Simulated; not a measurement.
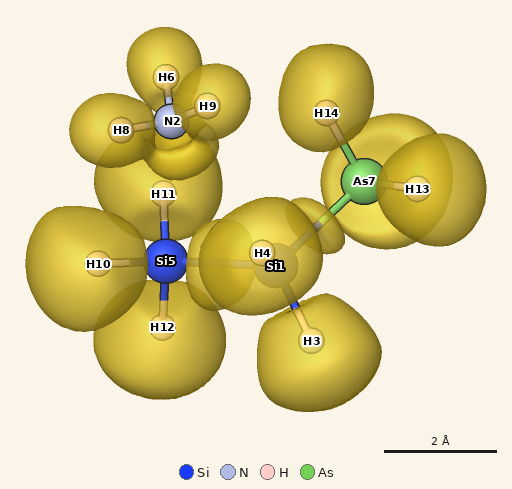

AsH₇Si₂···NH₃. Isosurface of the ELF at 0.8 (yellow), seen at a tilt. Core shells and regions of very low density are left out.

The product side of a reaction path; geometry: PBE0-D4/def2-TZVP.

Computed with RKS PBE0-D4/def2-TZVPP.

```json
{"atom": "Si", "x (Å)": "-0.3222", "y (Å)": "-1.3034", "z (Å)": "-0.4815"}
{"atom": "N", "x (Å)": "0.8259", "y (Å)": "1.0952", "z (Å)": "1.3592"}
{"atom": "H", "x (Å)": "-1.0311", "y (Å)": "-2.4641", "z (Å)": "-1.0974"}
{"atom": "H", "x (Å)": "0.3118", "y (Å)": "-1.7947", "z (Å)": "0.7709"}
{"atom": "Si", "x (Å)": "-1.8290", "y (Å)": "0.4391", "z (Å)": "-0.0948"}
{"atom": "H", "x (Å)": "1.0985", "y (Å)": "2.0077", "z (Å)": "1.0145"}
{"atom": "As", "x (Å)": "1.2518", "y (Å)": "-0.6266", "z (Å)": "-2.1217"}
{"atom": "H", "x (Å)": "0.4057", "y (Å)": "1.2304", "z (Å)": "2.2709"}
{"atom": "H", "x (Å)": "1.6731", "y (Å)": "0.5572", "z (Å)": "1.4951"}
{"atom": "H", "x (Å)": "-2.1537", "y (Å)": "0.5832", "z (Å)": "1.3494"}
{"atom": "H", "x (Å)": "-1.3121", "y (Å)": "1.7290", "z (Å)": "-0.6221"}
{"atom": "H", "x (Å)": "-3.1108", "y (Å)": "0.1589", "z (Å)": "-0.8078"}
{"atom": "H", "x (Å)": "2.1475", "y (Å)": "-1.8371", "z (Å)": "-1.8927"}
{"atom": "H", "x (Å)": "2.0446", "y (Å)": "0.2251", "z (Å)": "-1.1420"}
```

**Identify the bonds, lone pairs and shells in this picture.**

The surface consists of one region between bonded As–Si atoms (shared pairs), one region between bonded Si–Si atoms (shared pairs), seven regions around hydrogen nuclei, one lobe on As, pointing away from the bonds (lone pairs) and one joined region spread over several atoms (H, N), in which their bonds and any lone pairs are merged.

Values along some short contacts:
Si5···N2 (3.10 Å): the ELF is about 0.05 at the midpoint. Si–Si (2.34 Å): the ELF peaks at about 1 between the atoms: a covalent bond.

Cost: the PBE0-D4/def2-TZVPP run behind this (14 atoms in its input) needed 3.2 s of wall time on 8 threads of Arm Neoverse V1. Launch command: `dft run in.yaml --threads 8 --pin off --events-out ev --progress --plain --max-ram 19148MiB`. The host was shared with other jobs. The program was a development build.
